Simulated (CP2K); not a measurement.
# C2H5GeN (SMILES C1=[N][GeH2][CH2]1) at PM3

What is the energy change on altering one bond length of C2H5GeN at PM3? 

The results are computed with CP2K 2026.2.

9 further runs of the same task are left out: 5 that didn't finish, 4 set aside as unsound or not needed.

### 1 The molecule

C2H5GeN has 9 atoms, charge 0, and is taken as a singlet. SMILES: `C1=[N][GeH2][CH2]1`. The coordinates come from a PBE0-D4/def2-TZVP relaxation.

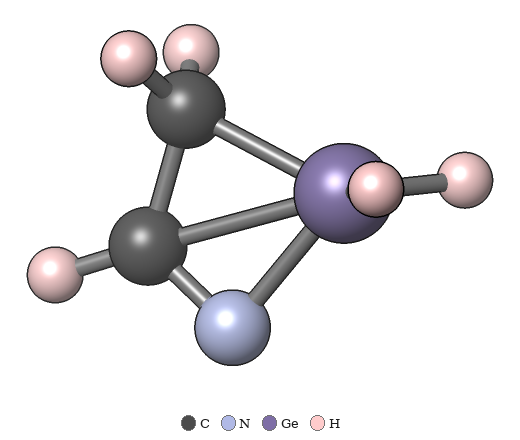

The structure, seen from a chosen angle (carbon dark grey, nitrogen light blue, germanium purple, hydrogen pink).

### 2 A single-point energy at PM3

The input, molecule.xyz:

```xyz
9

C     -0.186800    -0.549700    -1.075100
N      1.035900    -0.182500    -1.141500
Ge     0.903900     0.560600     0.613000
C     -0.885400    -0.197100     0.218500
H     -0.675600    -1.079500    -1.903400
H      1.056500     2.089100     0.684100
H      1.776000    -0.127000     1.676700
H     -1.720500     0.497400     0.107000
H     -1.215600    -1.057700     0.803700
```

The input, mol.inp:

```
&GLOBAL
   PROJECT mol
   RUN_TYPE ENERGY
   PRINT_LEVEL MEDIUM
&END GLOBAL

&FORCE_EVAL
   METHOD QS
   &DFT
      CHARGE 0
      MULTIPLICITY 1
      &QS
         METHOD PM3
         EPS_DEFAULT 1.0E-10
         &SE
            &COULOMB
               CUTOFF [angstrom] 50
               RC_RANGE [angstrom] 0
            &END COULOMB
            &EXCHANGE
               CUTOFF [angstrom] 50
               RC_RANGE [angstrom] 0
            &END EXCHANGE
         &END SE
      &END QS
      &POISSON
         PERIODIC NONE
         POISSON_SOLVER ANALYTIC
      &END POISSON
      &SCF
         SCF_GUESS ATOMIC
         EPS_SCF 1.0E-06
         MAX_SCF 50
         &OT ON
            MINIMIZER CG
            PRECONDITIONER FULL_ALL
         &END OT
         &OUTER_SCF
            EPS_SCF 1.0E-06
            MAX_SCF 10
         &END OUTER_SCF
      &END SCF
      &PRINT
         &MOMENTS
            PERIODIC F
            REFERENCE COM
            MAX_MOMENT 1
         &END MOMENTS
         &MO_CUBES
            NLUMO 5
            NHOMO -1
            WRITE_CUBE F
         &END MO_CUBES
         &HIRSHFELD OFF
         &END HIRSHFELD
      &END PRINT
   &END DFT
   &SUBSYS
      &CELL
         ABC [angstrom] 19.5 19.2 19.6
         PERIODIC NONE
      &END CELL
      &TOPOLOGY
         COORD_FILE_NAME molecule.xyz
         COORD_FILE_FORMAT XYZ
         &CENTER_COORDINATES
         &END CENTER_COORDINATES
      &END TOPOLOGY
   &END SUBSYS
&END FORCE_EVAL
```

On the command line:

```bash
$ OMP_NUM_THREADS=1 cp2k.psmp -i mol.inp -o mol.out
```

The log of the run (excerpt; [...] marks lines left out):

```text
CP2K| version string:                                       CP2K version 2026.2
[...]
 GLOBAL| Method name                                                        CP2K
[...]
 GLOBAL| Run type                                                         ENERGY
[...]
                             - Atoms:                                          9
[...]
                             - Spherical basis functions:                     21
[...]
 Number of electrons:                                                         22
[...]
     1 OT CG       0.15E+00    0.0     0.44767038       -16.0918779935 -1.61E+01
[...]
     1 OT CG       0.15E+00    0.0     0.00000089       -20.6572489298 -1.36E-11
  *** SCF run converged in     1 steps ***
  Core-core repulsion energy [eV]:                           1195.72194390063305
  Core Hamiltonian energy [eV]:                              -854.04554269419771
  Two-electron integral energy [eV]:                        -1807.57746251290996
  Electronic energy [eV]:                                   -1757.83427395065246
  Total energy [eV]:                                         -562.11233005001941
  Atomic reference energy [eV]:                               564.35480978578084
  Heat of formation [kcal/mol]:                                51.71281530578733
[...]
 SE_DIPOLE| Moment [Debye]          1.92379563      -0.03646085      -1.47580803
 SE_DIPOLE| Derivative [a.u.]       0.00000000       0.00000000       0.00000000
 *** WARNING in qs_scf_post_se.F:140 :: Printing of MO cube files not ***
 *** implemented for Semi-Empirical method.                           ***
 ENERGY| Total FORCE_EVAL ( QS ) energy [hartree]            -20.657248929829212
[...]
```

Run time: 0.6 s. Hardware: 1 thread of Arm Neoverse V2, shared host.

### 3 The distorted shape

The input, molecule.xyz:

```xyz
9

C      0.057617    -0.284782    -0.660921
N      1.280317     0.082418    -0.727321
Ge     1.148317     0.825518     1.027179
C     -0.640983     0.067818     0.632679
H     -0.675600    -1.079500    -1.903400
H      1.300917     2.354018     1.098279
H      2.020417     0.137918     2.090879
H     -1.476083     0.762318     0.521179
H     -0.971183    -0.792782     1.217879
```

The input, gas.inp:

```
&GLOBAL
 PROJECT gas
 RUN_TYPE ENERGY
 PRINT_LEVEL MEDIUM
&END

&FORCE_EVAL
 METHOD Quickstep
 &DFT
  CHARGE 0
  MULTIPLICITY 1
  # Quickstep
  &QS
   METHOD PM3
   EPS_DEFAULT 1.0E-10
   &SE
    &COULOMB
     CUTOFF [angstrom] 50
     RC_RANGE [angstrom] 0
    &END
    &EXCHANGE
     CUTOFF [angstrom] 50
     RC_RANGE [angstrom] 0
    &END
   &END
  &END
  &POISSON
   PERIODIC NONE
   POISSON_SOLVER ANALYTIC
  &END
  &SCF
   SCF_GUESS ATOMIC
   EPS_SCF 1.0E-06
   MAX_SCF 50
   &OT ON
    MINIMIZER CG
    PRECONDITIONER FULL_ALL
   &END
   &OUTER_SCF
    EPS_SCF 1.0E-06
    MAX_SCF 10
   &END
  &END
  # extra output
  &PRINT
   &MOMENTS
    PERIODIC F
    REFERENCE COM
    MAX_MOMENT 1
   &END
   &MO_CUBES
    NLUMO 5
    NHOMO -1
    WRITE_CUBE F
   &END
   &HIRSHFELD OFF
   &END
  &END
 &END
 &SUBSYS
  &CELL
   ABC [angstrom] 19.5 19.4 20
   PERIODIC NONE
  &END
  &TOPOLOGY
   COORD_FILE_NAME molecule.xyz
   COORD_FILE_FORMAT XYZ
   &CENTER_COORDINATES
   &END
  &END
 &END
&END
```

On the command line:

```bash
$ OMP_NUM_THREADS=1 cp2k.psmp -i gas.inp -o gas.out
```

The log of the run (excerpt; [...] marks lines left out):

```text
CP2K| version string:                                       CP2K version 2026.2
[...]
 GLOBAL| Method name                                                        CP2K
[...]
 GLOBAL| Run type                                                         ENERGY
[...]
                             - Atoms:                                          9
[...]
                             - Spherical basis functions:                     21
[...]
 Number of electrons:                                                         22
[...]
     1 OT CG       0.15E+00    0.0     0.44638067       -16.1341059175 -1.61E+01
[...]
    50 OT CG       0.86E-01    0.0     0.00000091       -20.5782583878 -1.62E-11
  *** SCF run converged in    50 steps ***
  Core-core repulsion energy [eV]:                           1173.38895528570561
  Core Hamiltonian energy [eV]:                              -850.33744664236599
  Two-electron integral energy [eV]:                        -1766.02879346462100
  Electronic energy [eV]:                                   -1733.35184337467649
  Total energy [eV]:                                         -559.96288808897089
  Atomic reference energy [eV]:                               564.35480978578084
  Heat of formation [kcal/mol]:                               101.28012838764808
[...]
 SE_DIPOLE| Moment [Debye]          2.00360595      -0.00548535      -1.46453635
 SE_DIPOLE| Derivative [a.u.]       0.00000000       0.00000000       0.00000000
 *** WARNING in qs_scf_post_se.F:140 :: Printing of MO cube files not ***
 *** implemented for Semi-Empirical method.                           ***
 ENERGY| Total FORCE_EVAL ( QS ) energy [hartree]            -20.578258387768606
[...]
```

It took 0.6 s on 1 thread of Arm Neoverse V2, shared host.

### 4 Outcome

At PM3:

| quantity | value |
| --- | --- |
| first shape: total energy | -20.65725 Eh |
| first shape: dipole moment | 2.42 D |
| first shape: heat of formation | 51.7 kcal/mol |
| distorted shape: total energy | -20.57826 Eh |
| distorted shape: dipole moment | 2.48 D |
| distorted shape: heat of formation | 101.3 kcal/mol |
| energy change with the C1–H5 bond stretched from 1.098 to 1.647 Å | 2.149 eV |

In words: One bond (distorted shape) is far stretched, which a spin-restricted single reference describes badly. With the C1–H5 bond stretched from 1.098 to 1.647 Å the energy rises by 2.15 eV (50 kcal/mol). The first shape isn't relaxed at this level, so the change isn't measured from a minimum. A restricted reference can't describe the breaking bond well at this length.
